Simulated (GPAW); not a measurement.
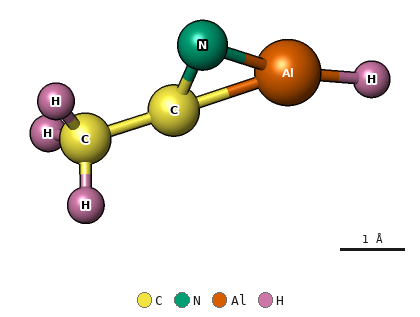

*The structure as given in the input (ball-and-stick view, seen at a tilt). Sticks mark near contacts.*

Run report: C$_{2}$H$_{4}$AlN, geometry relaxation (part 1 of 5)

- system: C$_{2}$H$_{4}$AlN, SMILES C[C]1=[N][AlH]1
- method: PBE/dz(dzp), RKS, dispersion D3(0), scalar-relativistic datasets (GPAW 26.7.0)

The geometry comes from this level: GFN2-xTB.

The program's output
```
__  _  _
 | _ |_)|_||  |
 |__||  | ||/\| - 26.7.0

units:  Angstrom and eV
cores:  1
OpenMP: False

Versions:
  Python: 3.12.14
  ASE:    3.29.0
  Numpy:  2.5.5
  Scipy:  1.18.1
  Libxc:  7.0.0

        _gpaw.cpython-312-aarch64-linux-gnu.so

Input parameters:
  mode=LCAO(),
  basis={'default': 'dz(dzp)'},
  h=0.2,
  maxiter=100,
  occupations=Occupations(name='fermi-dirac', width=0.01),
  symmetry=Symmetry(point_group=False, time_reversal=False),
  xc=XC(name='PBE')
          .-----------------------------.
         /|                             |
        / |                             |
       /  |                             |
      /   |                             |
     /    |                             |
    /     |                             |
   /      |                             |
  /       |                             |
 *        |                             |
 |        |           H                 |
 |        |          C                  |
 |        |       HHAl  H               |
 |        |            N                |
 |        |                             |
 |        .-----------------------------.
 |       /                             /
 |      /                             /
 |     /                             /
 |    /                             /
 |   /                             /
 |  /                             /
 | /                             /
 |/                             /
 *-----------------------------*

Atoms  # Å, Bohr magnetons
|   | symbol |        x |         y |        z |    initial magnetic moments |
|---|--------|----------|-----------|----------|-----------------------------|
| 0 |      C | 5.944710 |  9.574090 | 5.636620 | ( 0.0000,  0.0000,  0.0000) |
| 1 |      C | 6.041380 |  8.125700 | 5.988170 | ( 0.0000,  0.0000,  0.0000) |
| 2 |      N | 7.115610 |  7.455010 | 5.481510 | ( 0.0000,  0.0000,  0.0000) |
| 3 |     Al | 6.189920 |  6.252580 | 6.425620 | ( 0.0000,  0.0000,  0.0000) |
| 4 |      H | 5.944790 | 10.165360 | 6.551710 | ( 0.0000,  0.0000,  0.0000) |
| 5 |      H | 6.774280 |  9.883260 | 5.000000 | ( 0.0000,  0.0000,  0.0000) |
| 6 |      H | 5.000000 |  9.756150 | 5.125350 | ( 0.0000,  0.0000,  0.0000) |
| 7 |      H | 5.653060 |  5.000000 | 7.129500 | ( 0.0000,  0.0000,  0.0000) |

Unit cell  # Å
| periodic |         x |         y |         z |   lengths |    angles |
|----------|-----------|-----------|-----------|-----------|-----------|
|       no | 12.115610 |  0.000000 |  0.000000 | 12.115610 | 90.000000 |
|       no |  0.000000 | 15.165360 |  0.000000 | 15.165360 | 90.000000 |
|       no |  0.000000 |  0.000000 | 12.129500 | 12.129500 | 90.000000 |

Number of symmetries: 1
Symmetry operations  # r_c * U_cc + t_c -> r_c
|   | kind |            matrix            |
|---|------|------------------------------|
| 0 |  E   |  1, 0, 0,  0, 1, 0,  0, 0, 1 |

BZ-sampling:
  Number of BZ points: 1
  Number of IBZ points: 1

  Monkhorst-Pack size: [1, 1, 1]
  Monkhorst-Pack shift: [0, 0, 0]

K-points  # in reciprocal-cell coordinates
|   |                                coordinates |     weight |
|---|--------------------------------------------|------------|
| 0 | (  0.00000000,   0.00000000,   0.00000000) | 1.00000000 |

basis functions: 40
Spin-components: 1 (collinear spins)
Bands:           16
Projectors:      32
Spin-degeneracy: 2
Datatype:        <class 'float'>

  Storage: CPU
  Wave functions: 5_120 bytes (5_120 per core)

Parallelization:
  kpt:    1
  domain: 1
  band:   1

Density:
  Valence electrons: 20.0
  Components: 1
  Grid points: [60 76 60]
  Charge: 0.0  # |e|

Potential:
  Grid points: [60 76 60]

species:
  C:
    name:    Carbon
    Z:       6.0
    valence: 4
    core:    2
    charge:  0.0  # [|e|]
    file:    C.PBE.gz
    compensation charges:
      type: gauss
      rc: 0.20  # [Å]
      lmax: 2
    cutoffs:
      filter: 1.14  # [Å]
      core: 1.14  # [Å]
    projectors
    | kind |    occ | energy [eV] | rcut [Å] |
    |------|--------|-------------|----------|
    |   2s |  2.000 |     -13.751 |    0.635 |
    |   2p |  2.000 |      -5.284 |    0.635 |
    |    s |        |      13.461 |    0.635 |
    |    p |        |      21.927 |    0.635 |
    |    d |        |       0.000 |    0.635 |

    LCAO basis set for C:
      Name: dz(dzp)
      File: C.dzp.basis.gz
      Number of radial functions: 4
      Number of spherical harmonics: 8
        l=0, rc=5.5469 Bohr: 2s-sz confined orbital
        l=1, rc=6.6719 Bohr: 2p-sz confined orbital
        l=0, rc=3.0312 Bohr: 2s-dz split-valence wave
        l=1, rc=3.7500 Bohr: 2p-dz split-valence wave
      Number of RI-basis functions 0

  N:
    name:    Nitrogen
    Z:       7.0
    valence: 5
    core:    2
    charge:  0.0  # [|e|]
    file:    N.PBE.gz
    compensation charges:
      type: gauss
      rc: 0.18  # [Å]
      lmax: 2
    cutoffs:
      filter: 1.11  # [Å]
      core: 0.96  # [Å]
    projectors
    | kind |    occ | energy [eV] | rcut [Å] |
    |------|--------|-------------|----------|
    |   2s |  2.000 |     -18.583 |    0.603 |
    |   2p |  3.000 |      -7.089 |    0.529 |
    |    s |        |       8.629 |    0.603 |
    |    p |        |      20.123 |    0.529 |
    |    d |        |       0.000 |    0.577 |

    LCAO basis set for N:
      Name: dz(dzp)
      File: N.dzp.basis.gz
      Number of radial functions: 4
      Number of spherical harmonics: 8
        l=0, rc=4.8594 Bohr: 2s-sz confined orbital
        l=1, rc=6.0625 Bohr: 2p-sz confined orbital
        l=0, rc=2.6094 Bohr: 2s-dz split-valence wave
        l=1, rc=3.2656 Bohr: 2p-dz split-valence wave
      Number of RI-basis functions 0

  Al:
    name:    Aluminium
    Z:       13.0
    valence: 3
    core:    10
    charge:  0.0  # [|e|]
    file:    Al.PBE.gz
    compensation charges:
      type: gauss
      rc: 0.34  # [Å]
      lmax: 2
    cutoffs:
      filter: 1.91  # [Å]
      core: 2.36  # [Å]
    projectors
    | kind |    occ | energy [eV] | rcut [Å] |
    |------|--------|-------------|----------|
    |   3s |  2.000 |      -7.753 |    1.085 |
    |   3p |  1.000 |      -2.712 |    1.085 |
    |    s |        |      19.459 |    1.085 |
    |    p |        |      24.499 |    1.085 |
    |    d |        |       0.000 |    1.085 |

    LCAO basis set for Al:
      Name: dz(dzp)
      File: Al.dzp.basis.gz
      Number of radial functions: 4
      Number of spherical harmonics: 8
        l=0, rc=7.8750 Bohr: 3s-sz confined orbital
        l=1, rc=10.4219 Bohr: 3p-sz confined orbital
        l=0, rc=4.6094 Bohr: 3s-dz split-valence wave
        l=1, rc=6.2812 Bohr: 3p-dz split-valence wave
      Number of RI-basis functions 0

  H:
    name:    Hydrogen
    Z:       1.0
    valence: 1
    core:    0
    charge:  0.0  # [|e|]
    file:    H.PBE.gz
    compensation charges:
      type: gauss
      rc: 0.15  # [Å]
      lmax: 2
    cutoffs:
      filter: 0.85  # [Å]
      core: 0.53  # [Å]
    projectors
    | kind |    occ | energy [eV] | rcut [Å] |
    |------|--------|-------------|----------|
    |   1s |  1.000 |      -6.494 |    0.476 |
    |    s |        |      20.717 |    0.476 |
    |    p |        |       0.000 |    0.476 |

    LCAO basis set for H:
      Name: dz(dzp)
      File: H.dzp.basis.gz
      Number of radial functions: 2
      Number of spherical harmonics: 2
        l=0, rc=6.4219 Bohr: 1s-sz confined orbital
        l=0, rc=3.6094 Bohr: 1s-dz split-valence wave
      Number of RI-basis functions 0

Reference energy: -10190.361649  # eV

eigensolver:
  <gpaw.new.lcao.eigensolver.LCAOEigensolver object at 0xea313a285490>
density mixing:
  MSR1-Mixer
  Pratt-step length: 0.05
  Maximum mixing coefficient: 0.75
  Old densities: 10
  SVD Regularization: 0.005
  Good broyden scale: 1.0
  Trust region scale: 1.0
  Backstep threshold: 4.0
  History deletion threshold: 6.0
  Fourier metric: weight=20.0, sigma=0.015

occupation numbers:
  Fermi-Dirac:
    width: 0.0100  # eV

FastPoissonSolver using
    Stencil: 6*3+1=19 point O(h^6) finite-difference Laplacian
    FFT axes: []
    FST axes: [np.int64(0), np.int64(2), np.int64(1)]

xc functional:
  name: PBE with 2 nearest neighbor stencil
interpolation: tri-quintic # 5. degree polynomial

          .-----------------------------.
         /|                             |
        / |                             |
       /  |                             |
      /   |                             |
     /    |                             |
    /     |                             |
   /      |                             |
  /       |                             |
 *        |                             |
 |        |           H                 |
 |        |          C                  |
 |        |       HHAl  H               |
 |        |            N                |
 |        |                             |
 |        .-----------------------------.
 |       /                             /
 |      /                             /
 |     /                             /
 |    /                             /
 |   /                             /
 |  /                             /
 | /                             /
 |/                             /
 *-----------------------------*

Atoms  # Å, Bohr magnetons
|   | symbol |        x |         y |        z |    initial magnetic moments |
|---|--------|----------|-----------|----------|-----------------------------|
| 0 |      C | 5.944710 |  9.574090 | 5.636620 | ( 0.0000,  0.0000,  0.0000) |
| 1 |      C | 6.041380 |  8.125700 | 5.988170 | ( 0.0000,  0.0000,  0.0000) |
| 2 |      N | 7.115610 |  7.455010 | 5.481510 | ( 0.0000,  0.0000,  0.0000) |
| 3 |     Al | 6.189920 |  6.252580 | 6.425620 | ( 0.0000,  0.0000,  0.0000) |
| 4 |      H | 5.944790 | 10.165360 | 6.551710 | ( 0.0000,  0.0000,  0.0000) |
| 5 |      H | 6.774280 |  9.883260 | 5.000000 | ( 0.0000,  0.0000,  0.0000) |
| 6 |      H | 5.000000 |  9.756150 | 5.125350 | ( 0.0000,  0.0000,  0.0000) |
| 7 |      H | 5.653060 |  5.000000 | 7.129500 | ( 0.0000,  0.0000,  0.0000) |

Unit cell  # Å
| periodic |         x |         y |         z |   lengths |    angles |
|----------|-----------|-----------|-----------|-----------|-----------|
|       no | 12.115610 |  0.000000 |  0.000000 | 12.115610 | 90.000000 |
|       no |  0.000000 | 15.165360 |  0.000000 | 15.165360 | 90.000000 |
|       no |  0.000000 |  0.000000 | 12.129500 | 12.129500 | 90.000000 |

Number of symmetries: 1
Symmetry operations  # r_c * U_cc + t_c -> r_c
|   | kind |            matrix            |
|---|------|------------------------------|
| 0 |  E   |  1, 0, 0,  0, 1, 0,  0, 0, 1 |

BZ-sampling:
  Number of BZ points: 1
  Number of IBZ points: 1

  Monkhorst-Pack size: [1, 1, 1]
  Monkhorst-Pack shift: [0, 0, 0]

K-points  # in reciprocal-cell coordinates
|   |                                coordinates |     weight |
|---|--------------------------------------------|------------|
| 0 | (  0.00000000,   0.00000000,   0.00000000) | 1.00000000 |

basis functions: 40
Spin-components: 1 (collinear spins)
Bands:           16
Projectors:      32
Spin-degeneracy: 2
Datatype:        <class 'float'>

  Storage: CPU
  Wave functions: 5_120 bytes (5_120 per core)

Parallelization:
  kpt:    1
  domain: 1
  band:   1

Density:
  Valence electrons: 20.0
  Components: 1
  Grid points: [60 76 60]
  Charge: 0.0  # |e|

Potential:
  Grid points: [60 76 60]

species:
  C:
    name:    Carbon
    Z:       6.0
    valence: 4
    core:    2
    charge:  0.0  # [|e|]
    file:    C.PBE.gz
    compensation charges:
      type: gauss
      rc: 0.20  # [Å]
      lmax: 2
    cutoffs:
      filter: 1.14  # [Å]
      core: 1.14  # [Å]
    projectors
    | kind |    occ | energy [eV] | rcut [Å] |
    |------|--------|-------------|----------|
    |   2s |  2.000 |     -13.751 |    0.635 |
    |   2p |  2.000 |      -5.284 |    0.635 |
    |    s |        |      13.461 |    0.635 |
    |    p |        |      21.927 |    0.635 |
    |    d |        |       0.000 |    0.635 |

    LCAO basis set for C:
      Name: dz(dzp)
      File: C.dzp.basis.gz
      Number of radial functions: 4
      Number of spherical harmonics: 8
        l=0, rc=5.5469 Bohr: 2s-sz confined orbital
        l=1, rc=6.6719 Bohr: 2p-sz confined orbital
        l=0, rc=3.0312 Bohr: 2s-dz split-valence wave
        l=1, rc=3.7500 Bohr: 2p-dz split-valence wave
      Number of RI-basis functions 0

  N:
    name:    Nitrogen
    Z:       7.0
    valence: 5
    core:    2
    charge:  0.0  # [|e|]
    file:    N.PBE.gz
    compensation charges:
      type: gauss
      rc: 0.18  # [Å]
      lmax: 2
    cutoffs:
      filter: 1.11  # [Å]
      core: 0.96  # [Å]
    projectors
    | kind |    occ | energy [eV] | rcut [Å] |
    |------|--------|-------------|----------|
    |   2s |  2.000 |     -18.583 |    0.603 |
    |   2p |  3.000 |      -7.089 |    0.529 |
    |    s |        |       8.629 |    0.603 |
    |    p |        |      20.123 |    0.529 |
    |    d |        |       0.000 |    0.577 |

    LCAO basis set for N:
      Name: dz(dzp)
      File: N.dzp.basis.gz
      Number of radial functions: 4
      Number of spherical harmonics: 8
        l=0, rc=4.8594 Bohr: 2s-sz confined orbital
        l=1, rc=6.0625 Bohr: 2p-sz confined orbital
        l=0, rc=2.6094 Bohr: 2s-dz split-valence wave
        l=1, rc=3.2656 Bohr: 2p-dz split-valence wave
      Number of RI-basis functions 0

  Al:
    name:    Aluminium
    Z:       13.0
    valence: 3
    core:    10
    charge:  0.0  # [|e|]
    file:    Al.PBE.gz
    compensation charges:
      type: gauss
      rc: 0.34  # [Å]
      lmax: 2
    cutoffs:
      filter: 1.91  # [Å]
      core: 2.36  # [Å]
    projectors
    | kind |    occ | energy [eV] | rcut [Å] |
    |------|--------|-------------|----------|
    |   3s |  2.000 |      -7.753 |    1.085 |
    |   3p |  1.000 |      -2.712 |    1.085 |
    |    s |        |      19.459 |    1.085 |
    |    p |        |      24.499 |    1.085 |
    |    d |        |       0.000 |    1.085 |

    LCAO basis set for Al:
      Name: dz(dzp)
      File: Al.dzp.basis.gz
      Number of radial functions: 4
      Number of spherical harmonics: 8
        l=0, rc=7.8750 Bohr: 3s-sz confined orbital
        l=1, rc=10.4219 Bohr: 3p-sz confined orbital
        l=0, rc=4.6094 Bohr: 3s-dz split-valence wave
        l=1, rc=6.2812 Bohr: 3p-dz split-valence wave
      Number of RI-basis functions 0

  H:
    name:    Hydrogen
    Z:       1.0
    valence: 1
    core:    0
    charge:  0.0  # [|e|]
    file:    H.PBE.gz
    compensation charges:
      type: gauss
      rc: 0.15  # [Å]
      lmax: 2
    cutoffs:
      filter: 0.85  # [Å]
      core: 0.53  # [Å]
    projectors
    | kind |    occ | energy [eV] | rcut [Å] |
    |------|--------|-------------|----------|
    |   1s |  1.000 |      -6.494 |    0.476 |
    |    s |        |      20.717 |    0.476 |
    |    p |        |       0.000 |    0.476 |

    LCAO basis set for H:
      Name: dz(dzp)
      File: H.dzp.basis.gz
      Number of radial functions: 2
      Number of spherical harmonics: 2
        l=0, rc=6.4219 Bohr: 1s-sz confined orbital
        l=0, rc=3.6094 Bohr: 1s-dz split-valence wave
      Number of RI-basis functions 0

Reference energy: -10190.361649  # eV

eigensolver:
  <gpaw.new.lcao.eigensolver.LCAOEigensolver object at 0xea313287b560>
density mixing:
  MSR1-Mixer
  Pratt-step length: 0.05
  Maximum mixing coefficient: 0.75
  Old densities: 10
  SVD Regularization: 0.005
  Good broyden scale: 1.0
  Trust region scale: 1.0
  Backstep threshold: 4.0
  History deletion threshold: 6.0
  Fourier metric: weight=20.0, sigma=0.015

occupation numbers:
  Fermi-Dirac:
    width: 0.0100  # eV

FastPoissonSolver using
    Stencil: 6*3+1=19 point O(h^6) finite-difference Laplacian
    FFT axes: []
    FST axes: [np.int64(0), np.int64(2), np.int64(1)]

xc functional:
  name: PBE with 2 nearest neighbor stencil
interpolation: tri-quintic # 5. degree polynomial

Initialization done in: 3.742 s

convergence criteria:
- Maximum [total energy] change in last 3 cyles: 0.0005 eV / valence electron
- Maximum integral of absolute [dens]ity change: 0.0001 electrons / valence electron
- Maximum integral of absolute [eigenst]ate change: 4e-08 eV^2 / valence electron
maximum number of iterations: 100

SCF iterations
|iter     |     time |      energy | eigst |  dens |
|---------|----------|-------------|-------|-------|
|iter:   1| 00:00:04 |  -40.964391 |      c|       |
|iter:   2| 00:00:04 |  -40.160259 |      c| -0.63 |
|iter:   3| 00:00:05 |  -37.663017 |      c| -0.68 |
|iter:   4| 00:00:05 |  -37.569781 |      c| -1.21 |
|iter:   5| 00:00:06 |  -37.524653 |      c| -1.47 |
|iter:   6| 00:00:06 |  -37.512306 |      c| -1.77 |
|iter:   7| 00:00:07 |  -37.511658 |      c| -2.37 |
|iter:   8| 00:00:07 |  -37.511639c|      c| -2.83 |
|iter:   9| 00:00:08 |  -37.511637c|      c| -3.47 |
|iter:  10| 00:00:08 |  -37.511637c|      c| -4.30c|

Converged in 10 steps
SCF loop duration: 4.805 s (0.481 s/step)
Energy contributions relative to reference atoms: (reference = -10190.361649)

Energy contributions:
  Kinetic:          44.653072
  Coulomb:         -44.478544
  Zero:              0.609680
  External:          0.000000
  Xc:              -38.295846
  Entropy:          -0.000000
  Spinorbit:         0.000000
  ----------------------------
  Free energy:     -37.511637
  Extrapolated:    -37.511637

dipole moment: (-0.297885, -0.199818, 0.251354)  # |e|*Ang

Fermi level: -3.974
Eigenvalues  # (at kpt = [0.000, 0.000, 0.000])
| band index |      eig [eV] | occ [0-2] |
|------------|---------------|-----------|
|          0 |       -22.467 |     2.000 |
|        ... |               |           |
|          2 |       -12.072 |     2.000 |
|          3 |       -10.918 |     2.000 |
|          4 |       -10.434 |     2.000 |
|          5 |        -9.801 |     2.000 |
|          6 |        -8.952 |     2.000 |
|          7 |        -7.700 |     2.000 |
|          8 |        -7.658 |     2.000 |
|          9 |        -4.305 |     2.000 |
|         10 |        -1.843 |     0.000 |
|         11 |        -1.300 |     0.000 |
|         12 |        -1.147 |     0.000 |
|         13 |        -0.205 |     0.000 |
|         14 |         2.665 |     0.000 |
|         15 |         3.579 |     0.000 |
```

Time and hardware: the GPAW run behind this (8 atoms in its input) needed 3.4 min of wall time on one thread of Arm Neoverse V2. The host was shared with other jobs, which can slow a run.
